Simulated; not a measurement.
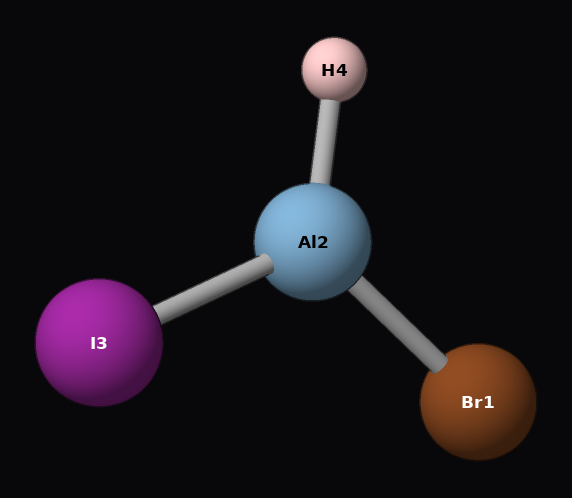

The questions are on Mulliken charges. The geometry was computed by an optimisation with PBE0-D4/def2-TZVP. No frequency run is at hand to confirm it as a minimum. Method: RKS PBE0-D4/def2-TZVP, core potentials on I.

List the Mulliken charges.

| atom | value (e) |
| --- | --- |
| Br1 | −0.22 |
| Al2 | 0.45 |
| I3 | −0.18 |
| H4 | −0.06 |

Mulliken values depend strongly on the basis set and can even reverse the polarity of a bond.

Cost: the PBE0-D4/def2-TZVP relaxation behind this (4 atoms in its input) took 17 s (wall time) on 2 threads of Arm Neoverse V2. The host was shared with other jobs. The program was a development build.
